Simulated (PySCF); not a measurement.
# IrH12O6 (+3): ligand-field states, spin distribution

Aim: compute the ligand-field states, spin distribution of IrH12O6 (+3).

Computed with PySCF 2.14.0 and routines of our own; the level stands in each step. Atoms count from 0.

## 1. The starting structure

19 atoms, charge 3, states of the metal's open shell are computed; geometry from: model start, shaken.

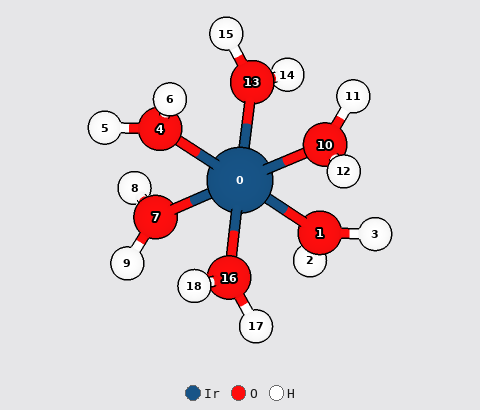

The starting geometry (iridium blue, oxygen red, hydrogen white); sticks join atoms by distance alone.

## 2. Optimising the geometry at PBE0-D3(BJ)/def2-SVP

What the job is given:

```
{"job": {"xc": "PBE0", "basis": "def2-SVP", "d3": "d3bj", "grid": 1, "maxiter": 45, "solvent": "water", "kind": "geom"}, "charge": 3, "metal": "Ir", "open_shell": "d6"}
Ir     0.000020     0.004480    -0.004110
O     -0.013360    -0.006820     2.025130
H      0.775900     0.020100     2.607620
H     -0.784310     0.007350     2.620350
O      0.001580    -0.013960    -2.040440
H      0.785430    -0.020160    -2.621860
H     -0.803520    -0.019340    -2.642630
O      2.036470    -0.019010     0.004070
H      2.617350     0.772200    -0.037750
H      2.606920    -0.775730     0.001700
O     -2.062950    -0.007170    -0.014680
H     -2.627130     0.790910    -0.012110
H     -2.615490    -0.761730    -0.008750
O     -0.001680     2.041660     0.000960
H     -0.018380     2.616140     0.795380
H     -0.023210     2.627890    -0.773210
O     -0.009620    -2.009990     0.011430
H     -0.017990    -2.613880     0.783650
H     -0.002830    -2.604760    -0.776000
```

On the command line:

```bash
> OMP_NUM_THREADS=1 python lf_run.py task.json out
```

One launch serves the whole session: the jobs run in the order shown.

The log of the run:

```text
step   0  E = -561.66669781  max force = 0.039813
step   1  E = -561.67423957  max force = 0.006397
step   2  E = -561.67524103  max force = 0.004012
step   3  E = -561.67539699  max force = 0.001184
step   4  E = -561.67544686  max force = 0.001349
step   5  E = -561.67549603  max force = 0.001683
step   6  E = -561.67620900  max force = 0.009297
step   7  E = -561.65572609  max force = 0.030451
step   8  E = -561.67444089  max force = 0.016596
step   9  E = -561.67656139  max force = 0.012844
step  10  E = -561.67962496  max force = 0.009288
step  11  E = -561.67890355  max force = 0.010927
step  12  E = -561.68196565  max force = 0.004155
step  13  E = -561.68246204  max force = 0.004905
step  14  E = -561.68284621  max force = 0.004867
step  15  E = -561.68317454  max force = 0.005065
step  16  E = -561.68352687  max force = 0.005630
step  17  E = -561.68420190  max force = 0.005596
step  18  E = -561.68509765  max force = 0.005263
step  19  E = -561.68584403  max force = 0.005845
step  20  E = -561.68559146  max force = 0.007162
step  21  E = -561.68635046  max force = 0.005303
step  22  E = -561.68669539  max force = 0.003996
step  23  E = -561.68715029  max force = 0.003445
step  24  E = -561.68733243  max force = 0.004398
step  25  E = -561.68737360  max force = 0.005136
step  26  E = -561.68762243  max force = 0.005403
step  27  E = -561.68796036  max force = 0.005809
step  28  E = -561.68847804  max force = 0.005013
step  29  E = -561.68889699  max force = 0.004212
step  30  E = -561.68891519  max force = 0.003294
step  31  E = -561.68916663  max force = 0.001998
step  32  E = -561.68920427  max force = 0.000848
step  33  E = -561.68924115  max force = 0.000592
step  34  E = -561.68925963  max force = 0.000415
step  35  E = -561.68928545  max force = 0.000414
step  36  E = -561.68930359  max force = 0.000264
step  37  E = -561.68932321  max force = 0.000418
step  38  E = -561.68933228  max force = 0.000377
optimisation converged
```

Run time: 27 min. Hardware: 1 thread of Arm Neoverse V1, shared host; peak memory 1.5 GiB.

Along the way: (not every step is listed) (the energy doesn't fall at every step)

| step | energy from step 0 (eV) | largest force component (eV/Å) |
| --- | --- | --- |
| 0 | 0.0000 | 2.0473 |
| 1 | -0.2052 | 0.3289 |
| 2 | -0.2325 | 0.2063 |
| 3 | -0.2367 | 0.0609 |
| 4 | -0.2381 | 0.0694 |
| 5 | -0.2394 | 0.0865 |
| 6 | -0.2588 | 0.4781 |
| 7 | 0.2986 | 1.5659 |
| 8 | -0.2107 | 0.8534 |
| 10 | -0.3518 | 0.4776 |
| 12 | -0.4155 | 0.2137 |
| 14 | -0.4394 | 0.2503 |
| 16 | -0.4579 | 0.2895 |
| 18 | -0.5007 | 0.2706 |
| 20 | -0.5141 | 0.3683 |
| 22 | -0.5442 | 0.2055 |
| 24 | -0.5615 | 0.2262 |
| 26 | -0.5694 | 0.2778 |
| 28 | -0.5927 | 0.2578 |
| 30 | -0.6046 | 0.1694 |
| 32 | -0.6124 | 0.0436 |
| 33 | -0.6134 | 0.0304 |
| 34 | -0.6139 | 0.0213 |
| 35 | -0.6146 | 0.0213 |
| 36 | -0.6151 | 0.0136 |
| 37 | -0.6157 | 0.0215 |
| 38 | -0.6159 | 0.0194 |

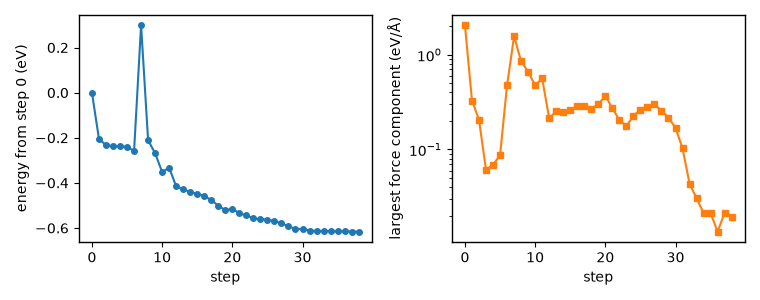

Energy and largest force along the relaxation.

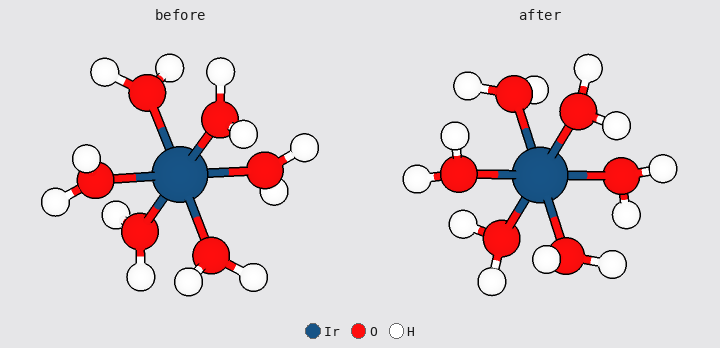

The geometry before (left) and after (right).

Close pairs (by a distance rule), those that changed most:

| bond | before (Å) | after (Å) | change (Å) |
| --- | --- | --- | --- |
| O10–H12 | 0.935 | 0.975 | +0.040 |
| O4–H6 | 1.005 | 0.975 | -0.030 |
| Ir0–O16 | 2.015 | 2.045 | +0.030 |
| O7–H9 | 0.948 | 0.974 | +0.027 |
| Ir0–O10 | 2.063 | 2.045 | -0.018 |
| Ir0–O1 | 2.029 | 2.045 | +0.016 |
| O16–H18 | 0.987 | 0.974 | -0.013 |
| Ir0–O4 | 2.036 | 2.045 | +0.008 |

Where it ended (Å):

| atom | x (Å) | y (Å) | z (Å) |
| --- | --- | --- | --- |
| Ir0 | -0.0113 | 0.0008 | -0.0040 |
| O1 | 0.1757 | 0.0201 | 2.0322 |
| H2 | 1.0009 | 0.4222 | 2.3613 |
| H3 | -0.5534 | 0.4203 | 2.5397 |
| O4 | -0.1967 | -0.0183 | -2.0401 |
| H5 | 0.5515 | -0.3782 | -2.5497 |
| H6 | -1.0019 | -0.4532 | -2.3763 |
| O7 | 2.0239 | 0.1932 | -0.0334 |
| H8 | 2.3512 | 1.0194 | -0.4348 |
| H9 | 2.5328 | -0.5356 | -0.4323 |
| O10 | -2.0470 | -0.1884 | 0.0296 |
| H11 | -2.5517 | 0.5373 | 0.4393 |
| H12 | -2.3728 | -1.0170 | 0.4274 |
| O13 | -0.0495 | 2.0371 | -0.1767 |
| H14 | -0.4290 | 2.5411 | 0.5654 |
| H15 | -0.4632 | 2.3743 | -0.9924 |
| O16 | 0.0274 | -2.0361 | 0.1703 |
| H17 | 0.4652 | -2.3722 | 0.9739 |
| H18 | 0.3914 | -2.5387 | -0.5807 |

| at the end point | value |
| --- | --- |
| point group (found at 0.08 Å tolerance) | S6 |
| rotational constants (GHz, main isotopes) | 1.607, 1.607, 1.489 |

## 3. Ligand-field states: state-averaged CASSCF in water

What the job is given:

```
{"job": {"kind": "lf", "basis": {"metal": "x2c-TZVPall", "ligand": "x2c-SVPall"}, "nevpt": true, "solvent": "water"}, "charge": 3, "metal": "Ir", "open_shell": "d6"}
Ir     0.000000     0.000000     0.000000
O     -0.079587     2.041452     0.079587
H      0.275620     2.434014     0.898174
H      0.318065     2.530130    -0.663296
O      0.079587    -2.041452    -0.079587
H     -0.318065    -2.530130     0.663296
H     -0.275620    -2.434014    -0.898174
O      0.079587     0.079587     2.041452
H      0.898174    -0.275620     2.434014
H     -0.663296    -0.318065     2.530130
O     -0.079587    -0.079587    -2.041452
H      0.663296     0.318065    -2.530130
H     -0.898174     0.275620    -2.434014
O      2.041452    -0.079587     0.079587
H      2.530130     0.663296    -0.318065
H      2.434014    -0.898174    -0.275620
O     -2.041452     0.079587    -0.079587
H     -2.434014     0.898174     0.275620
H     -2.530130    -0.663296     0.318065
```

Level: state-averaged CASSCF of the metal d shell, SC-NEVPT2 on the averaged canonical orbitals, state-interaction spin-orbit coupling.

The log of the run:

```text
basis functions 225, electrons 134, active (6e, 5o)
stage 1: DIIS on the effective Fock matrix, level shift 0.30
cycle   1  E = -18278.7443086015  dE = -1.828e+04  max|g| = 3.159e+00
cycle   2  E = -18281.3775385551  dE = -2.633e+00  max|g| = 1.218e+00
cycle   3  E = -18280.3273214013  dE =  1.050e+00  max|g| = 7.084e-01
cycle   4  E = -18281.9900418363  dE = -1.663e+00  max|g| = 1.805e-01
cycle   5  E = -18282.0899989694  dE = -9.996e-02  max|g| = 3.777e-02
cycle   6  E = -18282.0970525138  dE = -7.054e-03  max|g| = 1.901e-02
cycle   7  E = -18282.0985424318  dE = -1.490e-03  max|g| = 1.289e-02
cycle   8  E = -18282.0990056245  dE = -4.632e-04  max|g| = 3.087e-03
cycle   9  E = -18282.0990413836  dE = -3.576e-05  max|g| = 2.274e-03
cycle  10  E = -18282.0990510758  dE = -9.692e-06  max|g| = 1.500e-03
cycle  11  E = -18282.0990548177  dE = -3.742e-06  max|g| = 1.060e-03
cycle  12  E = -18282.0990564417  dE = -1.624e-06  max|g| = 6.706e-04
cycle  13  E = -18282.0990570251  dE = -5.834e-07  max|g| = 4.633e-04
cycle  14  E = -18282.0990572697  dE = -2.445e-07  max|g| = 2.918e-04
cycle  15  E = -18282.0990573683  dE = -9.858e-08  max|g| = 2.137e-04
cycle  16  E = -18282.0990574101  dE = -4.184e-08  max|g| = 1.464e-04
cycle  17  E = -18282.0990574303  dE = -2.018e-08  max|g| = 1.104e-04
cycle  18  E = -18282.0990574415  dE = -1.118e-08  max|g| = 8.179e-05
cycle  19  E = -18282.0990574475  dE = -6.024e-09  max|g| = 6.302e-05
cycle  20  E = -18282.0990574506  dE = -3.118e-09  max|g| = 4.805e-05
cycle  21  E = -18282.0990574525  dE = -1.874e-09  max|g| = 3.606e-05
cycle  22  E = -18282.0990574535  dE = -1.070e-09  max|g| = 2.871e-05
cycle  23  E = -18282.0990574542  dE = -6.148e-10  max|g| = 2.275e-05
cycle  24  E = -18282.0990574545  dE = -3.602e-10  max|g| = 1.773e-05
cycle  25  E = -18282.0990574547  dE = -2.256e-10  max|g| = 1.386e-05
cycle  26  E = -18282.0990574549  dE = -1.528e-10  max|g| = 1.100e-05
cycle  27  E = -18282.0990574550  dE = -8.731e-11  max|g| = 8.419e-06
converged average energy = -18282.0990574550

 mult deg   label        CASSCF/cm-1   NEVPT2/cm-1
   1   1   1Ag                 0.0           0.0
   3   1   3Ag             22287.5       26650.2
   3   2   3Eg             22274.4       26820.9
   3   2   3Eg             27257.8       31006.4
   3   1   3Ag             27663.1       31128.6
   1   1   1Ag             28194.2       32168.5
   1   2   1Eg             28274.3       32352.0
   1   2   1Eg             37963.1       40382.4
   1   1   1Ag             38873.7       40834.5
   5   1   5Ag             35477.0       45457.5
   5   2   5Eg             35938.7       46073.2
   3   2   3Eg             50883.9       59009.7
   3   1   3Ag             51233.1       59422.1
   3   1   3Ag             51318.9       59429.8
   3   2   3Eg             51836.5       59975.1
   3   2   3Eg             54889.8       62504.8
   3   2   3Eg             54774.6       62820.0
   3   1   3Ag             55477.4       63330.8
   3   2   3Eg             57056.3       63351.6
   3   1   3Ag             57037.3       63404.1
   1   1   1Ag             57804.6       65354.2
   1   2   1Eg             58577.6       66007.1
   1   2   1Eg             59278.1       66413.5
   1   1   1Ag             60314.2       67309.7
   1   1   1Ag             65083.1       71229.9
   1   1   1Ag             65542.2       71323.1
   1   2   1Eg             65349.1       71546.4
   1   2   1Eg             65924.8       71720.9
   1   1   1Ag             66070.2       71891.0
   3   1   3Ag             69888.8       73861.6
   3   2   3Eg             70475.8       74521.5
   3   1   3Ag             67622.2       74809.5
   1   2   1Eg             74210.8       78981.0
   5   2   5Eg             66345.2       79352.8
   1   2   1Eg             78594.9       82533.0
   1   1   1Ag             78944.8       83418.1
   1   2   1Eg             85638.9       91398.8
   3   2   3Eg             81640.6       93032.8
   3   1   3Ag             83405.6       94545.4
   3   2   3Eg             83765.1       94899.0
   3   2   3Eg             84414.7       95363.1
   3   1   3Ag             84824.8       95772.6
   3   1   3Ag             85679.5       96624.7
   1   1   1Ag             90865.8       97234.4
   3   2   3Eg             88486.1       98194.9
   3   1   3Ag             91739.7       99978.2
   1   2   1Eg             91484.2      101088.0
   1   1   1Ag             91534.3      101606.2
   1   1   1Ag             93113.4      101847.1
   1   1   1Ag             94134.1      103432.4
   1   2   1Eg             94686.3      103854.0
   1   2   1Eg            102277.5      106155.6
   1   1   1Ag            103510.6      107329.1
   3   1   3Ag            100661.1      108352.6
   3   2   3Eg            101162.2      108920.7
   3   2   3Eg            102107.2      109480.4
   3   1   3Ag            102143.4      109931.8
   1   2   1Eg            108005.7      115675.8
   1   1   1Ag            108874.0      115717.1
   1   2   1Eg            109334.0      116528.5

spin-orbit levels / cm-1
      0.00  x1  1Ag 0.91 3Eg 0.06 3Ag 0.03
  24639.89  x2  3Eg 0.38 3Ag 0.32 3Eg 0.13
  25628.23  x2  3Eg 0.77 3Eg 0.08 3Ag 0.04
  25675.63  x1  3Ag 0.58 3Eg 0.29 3Eg 0.05
  26239.36  x2  3Eg 0.28 3Ag 0.22 3Eg 0.22
  26381.30  x1  3Eg 0.44 3Ag 0.22 1Ag 0.15
  30903.30  x1  3Eg 0.52 3Ag 0.24 1Ag 0.09
  31449.27  x2  3Eg 0.27 3Ag 0.25 3Eg 0.24
  31535.17  x1  3Eg 0.48 3Ag 0.18 3Eg 0.16
  32994.80  x2  3Eg 0.50 3Ag 0.21 3Eg 0.17
  34242.54  x1  3Eg 0.88 3Ag 0.05 5Eg 0.03
  34439.94  x2  3Ag 0.49 3Eg 0.38 3Eg 0.05
  35402.91  x1  3Ag 0.49 1Ag 0.41 3Eg 0.05
  35722.81  x1  3Eg 0.64 1Ag 0.26 3Ag 0.05
  35990.00  x2  1Eg 0.65 3Eg 0.25 3Ag 0.03
  41951.80  x2  1Eg 0.88 3Eg 0.03
  42238.02  x1  1Ag 0.89 3Eg 0.04
  44728.30  x1  5Eg 0.51 5Ag 0.39 3Eg 0.04
  44800.82  x2  5Eg 0.58 5Ag 0.32 3Ag 0.04
  47476.77  x2  5Ag 0.68 5Eg 0.25 3Eg 0.04
  47968.53  x2  5Eg 0.78 5Ag 0.13
  48037.66  x1  5Eg 0.93
  50437.31  x1  5Eg 0.80 5Ag 0.11
  50497.53  x2  5Eg 0.64 5Ag 0.27 3Eg 0.03
  50527.67  x1  5Eg 0.87 3Eg 0.06 3Eg 0.04
  50691.34  x2  5Eg 0.47 5Ag 0.41
  50830.13  x1  5Eg 0.46 5Ag 0.37 3Eg 0.04
  57508.24  x2  3Eg 0.35 3Eg 0.16 3Ag 0.10
  59515.80  x2  3Eg 0.31 3Eg 0.24 3Ag 0.20
  59707.41  x1  3Eg 0.51 3Eg 0.26 3Ag 0.06
```

It took 58 s on 1 thread of Arm Neoverse V1, shared host; peak memory 1.1 GiB.

Warnings kept with the result: strongly covalent, metal-shell active space is small for this complex.

From this job:

| quantity | value |
| --- | --- |
| spin-orbit constant ζ | 3968 cm⁻¹ |

Powder susceptibility:

| T (K) | χT (cm³ K/mol) | μ(eff) |
| --- | --- | --- |
| 2 | 0.000 | 0.03 |
| 5 | 0.000 | 0.05 |
| 10 | 0.001 | 0.07 |
| 20 | 0.001 | 0.11 |
| 30 | 0.002 | 0.13 |
| 50 | 0.004 | 0.17 |
| 75 | 0.005 | 0.21 |
| 100 | 0.007 | 0.24 |
| 150 | 0.011 | 0.29 |
| 200 | 0.014 | 0.34 |
| 250 | 0.018 | 0.38 |
| 300 | 0.021 | 0.41 |

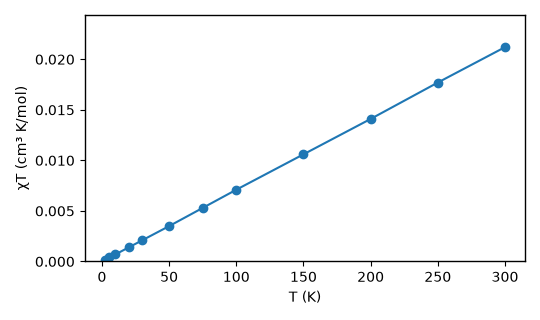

χT against temperature.

Orbitals, density, ELF and potential are computed afterwards from the orbital file.

In these pictures sticks join atoms by distance alone, so bonds to metals can be missing or extra.

## 4. Spin distribution: unrestricted DFT, spin states

The job, as its differences from that of step 3:

```diff
@@ -1,2 +1,2 @@
-{"job": {"kind": "lf", "basis": {"metal": "x2c-TZVPall", "ligand": "x2c-SVPall"}, "nevpt": true, "solvent": "water"}, "charge": 3, "metal": "Ir", "open_shell": "d6"}
+{"job": {"kind": "spin", "xc": "BP86"}, "charge": 3, "metal": "Ir", "open_shell": "d6"}
 Ir     0.000000     0.000000     0.000000
```

Level: unrestricted DFT energies of the spin multiplicities at one geometry, beside CASSCF and NEVPT2 of the metal shell.

The log of the run:

```text
multiplicity 5
final grid: 147304 points
cycle   1  E = -18294.4124685241  dE = -7.373e-02  |g| = 2.594e-01  |ddm| = 9.159e-01
cycle   2  E = -18294.3064042962  dE =  1.061e-01  |g| = 5.988e-01  |ddm| = 8.610e-01
cycle   3  E = -18294.4413222397  dE = -1.349e-01  |g| = 6.624e-02  |ddm| = 5.395e-01
cycle   4  E = -18294.4431396660  dE = -1.817e-03  |g| = 1.374e-02  |ddm| = 8.771e-02
cycle   5  E = -18294.4432031099  dE = -6.344e-05  |g| = 4.099e-03  |ddm| = 1.455e-02
cycle   6  E = -18294.4432084038  dE = -5.294e-06  |g| = 4.156e-04  |ddm| = 3.569e-03
cycle   7  E = -18294.4432084663  dE = -6.245e-08  |g| = 7.723e-05  |ddm| = 4.083e-04
converged SCF energy = -18294.4432084663
multiplicity 1
final grid: 147304 points
cycle   1  E = -18294.6416873385  dE = -9.760e-02  |g| = 1.667e-01  |ddm| = 7.941e-01
cycle   2  E = -18294.6115344862  dE =  3.015e-02  |g| = 3.312e-01  |ddm| = 4.327e-01
cycle   3  E = -18294.6524628985  dE = -4.093e-02  |g| = 6.315e-02  |ddm| = 2.767e-01
cycle   4  E = -18294.6529956458  dE = -5.327e-04  |g| = 2.790e-02  |ddm| = 4.851e-02
cycle   5  E = -18294.6532756429  dE = -2.800e-04  |g| = 7.582e-04  |ddm| = 1.704e-02
cycle   6  E = -18294.6532758079  dE = -1.649e-07  |g| = 2.170e-04  |ddm| = 7.882e-04
converged SCF energy = -18294.6532758079
```

Run time: 51 s. Hardware: 1 thread of Arm Neoverse V1, shared host; peak memory 1.1 GiB.

## 5. Spin distribution: unrestricted DFT, spin states

The job, as its differences from that of step 4:

```diff
@@ -1,2 +1,2 @@
-{"job": {"kind": "spin", "xc": "BP86"}, "charge": 3, "metal": "Ir", "open_shell": "d6"}
+{"job": {"kind": "spin", "xc": "TPSSh"}, "charge": 3, "metal": "Ir", "open_shell": "d6"}
 Ir     0.000000     0.000000     0.000000
```

Level: unrestricted DFT energies of the spin multiplicities at one geometry, beside CASSCF and NEVPT2 of the metal shell.

The log of the run:

```text
multiplicity 5
final grid: 147304 points
cycle   1  E = -18289.1703193791  dE = -6.807e-02  |g| = 1.836e-01  |ddm| = 6.668e-01
cycle   2  E = -18289.1672593103  dE =  3.060e-03  |g| = 1.458e-01  |ddm| = 3.105e-01
cycle   3  E = -18289.1728120334  dE = -5.553e-03  |g| = 1.196e-01  |ddm| = 2.432e-01
cycle   4  E = -18289.1765599365  dE = -3.748e-03  |g| = 6.543e-03  |ddm| = 8.236e-02
cycle   5  E = -18289.1765732917  dE = -1.336e-05  |g| = 3.518e-03  |ddm| = 8.374e-03
cycle   6  E = -18289.1765780604  dE = -4.769e-06  |g| = 5.625e-04  |ddm| = 2.897e-03
cycle   7  E = -18289.1765781968  dE = -1.364e-07  |g| = 9.646e-05  |ddm| = 6.484e-04
converged SCF energy = -18289.1765781968
multiplicity 1
final grid: 147304 points
cycle   1  E = -18289.3816480345  dE = -7.427e-02  |g| = 1.900e-01  |ddm| = 6.026e-01
cycle   2  E = -18289.3817349829  dE = -8.695e-05  |g| = 1.326e-01  |ddm| = 2.144e-01
cycle   3  E = -18289.3863943268  dE = -4.659e-03  |g| = 4.965e-02  |ddm| = 1.262e-01
cycle   4  E = -18289.3871347268  dE = -7.404e-04  |g| = 4.941e-03  |ddm| = 3.154e-02
cycle   5  E = -18289.3871405891  dE = -5.862e-06  |g| = 3.317e-03  |ddm| = 5.684e-03
cycle   6  E = -18289.3871437659  dE = -3.177e-06  |g| = 3.009e-04  |ddm| = 2.415e-03
cycle   7  E = -18289.3871437907  dE = -2.481e-08  |g| = 1.447e-05  |ddm| = 2.578e-04
converged SCF energy = -18289.3871437907
```

It took 1.8 min on 1 thread of Arm Neoverse V1, shared host; peak memory 1.2 GiB.

## 6. Spin distribution: unrestricted DFT, spin states

The job, as its differences from that of step 5:

```diff
@@ -1,2 +1,2 @@
-{"job": {"kind": "spin", "xc": "TPSSh"}, "charge": 3, "metal": "Ir", "open_shell": "d6"}
+{"job": {"kind": "spin", "xc": "B3LYP"}, "charge": 3, "metal": "Ir", "open_shell": "d6"}
 Ir     0.000000     0.000000     0.000000
```

With the program's defaults for keys left out, this is: unrestricted DFT energies of the spin multiplicities at one geometry, beside CASSCF and NEVPT2 of the metal shell.

The log of the run:

```text
multiplicity 5
final grid: 147304 points
cycle   1  E = -18287.6794357632  dE = -7.570e-02  |g| = 2.174e-01  |ddm| = 6.447e-01
cycle   2  E = -18287.6819966623  dE = -2.561e-03  |g| = 1.086e-01  |ddm| = 2.174e-01
cycle   3  E = -18287.6835948824  dE = -1.598e-03  |g| = 3.034e-02  |ddm| = 9.547e-02
cycle   4  E = -18287.6839167085  dE = -3.218e-04  |g| = 5.262e-03  |ddm| = 2.449e-02
cycle   5  E = -18287.6839246759  dE = -7.967e-06  |g| = 3.808e-03  |ddm| = 8.192e-03
cycle   6  E = -18287.6839300582  dE = -5.382e-06  |g| = 8.769e-04  |ddm| = 4.065e-03
cycle   7  E = -18287.6839303202  dE = -2.619e-07  |g| = 9.767e-05  |ddm| = 9.547e-04
converged SCF energy = -18287.6839303202
multiplicity 1
final grid: 147304 points
cycle   1  E = -18287.8837852917  dE = -7.698e-02  |g| = 2.511e-01  |ddm| = 5.920e-01
cycle   2  E = -18287.8772542232  dE =  6.531e-03  |g| = 2.446e-01  |ddm| = 2.570e-01
cycle   3  E = -18287.8898779479  dE = -1.262e-02  |g| = 8.318e-02  |ddm| = 1.737e-01
cycle   4  E = -18287.8922688354  dE = -2.391e-03  |g| = 1.751e-02  |ddm| = 6.395e-02
cycle   5  E = -18287.8923625567  dE = -9.372e-05  |g| = 1.568e-03  |ddm| = 1.364e-02
cycle   6  E = -18287.8923635262  dE = -9.695e-07  |g| = 2.536e-04  |ddm| = 1.751e-03
converged SCF energy = -18287.8923635262
```

It took 73 s on 1 thread of Arm Neoverse V1, shared host; peak memory 1.2 GiB.

## 7. Spin distribution: unrestricted DFT, spin states

The job, as its differences from that of step 6:

```diff
@@ -1,2 +1,2 @@
-{"job": {"kind": "spin", "xc": "B3LYP"}, "charge": 3, "metal": "Ir", "open_shell": "d6"}
+{"job": {"kind": "spin", "xc": "PBE0"}, "charge": 3, "metal": "Ir", "open_shell": "d6"}
 Ir     0.000000     0.000000     0.000000
```

With the program's defaults for keys left out, this is: unrestricted DFT energies of the spin multiplicities at one geometry, beside CASSCF and NEVPT2 of the metal shell.

The log of the run:

```text
multiplicity 5
final grid: 147304 points
cycle   1  E = -18285.4703998531  dE = -6.370e-02  |g| = 2.366e-01  |ddm| = 5.649e-01
cycle   2  E = -18285.4736690937  dE = -3.269e-03  |g| = 1.109e-01  |ddm| = 1.857e-01
cycle   3  E = -18285.4745925698  dE = -9.235e-04  |g| = 7.090e-03  |ddm| = 5.670e-02
cycle   4  E = -18285.4746074259  dE = -1.486e-05  |g| = 5.573e-03  |ddm| = 9.366e-03
cycle   5  E = -18285.4746179082  dE = -1.048e-05  |g| = 1.297e-03  |ddm| = 6.051e-03
cycle   6  E = -18285.4746190626  dE = -1.154e-06  |g| = 2.405e-04  |ddm| = 1.644e-03
cycle   7  E = -18285.4746191115  dE = -4.892e-08  |g| = 1.615e-04  |ddm| = 5.029e-04
converged SCF energy = -18285.4746191115
multiplicity 1
final grid: 147304 points
cycle   1  E = -18285.6696606550  dE = -6.801e-02  |g| = 2.516e-01  |ddm| = 5.204e-01
cycle   2  E = -18285.6693326809  dE =  3.280e-04  |g| = 1.863e-01  |ddm| = 2.141e-01
cycle   3  E = -18285.6737644990  dE = -4.432e-03  |g| = 7.239e-02  |ddm| = 1.275e-01
cycle   4  E = -18285.6755373070  dE = -1.773e-03  |g| = 8.795e-03  |ddm| = 5.236e-02
cycle   5  E = -18285.6755622496  dE = -2.494e-05  |g| = 2.323e-03  |ddm| = 8.169e-03
cycle   6  E = -18285.6755641842  dE = -1.935e-06  |g| = 2.853e-04  |ddm| = 2.131e-03
cycle   7  E = -18285.6755642345  dE = -5.031e-08  |g| = 4.874e-05  |ddm| = 4.346e-04
converged SCF energy = -18285.6755642345
```

Wall time 76 s (1 thread of Arm Neoverse V1, shared host); peak memory 1.2 GiB.

(Continued in part 2 of 2.)
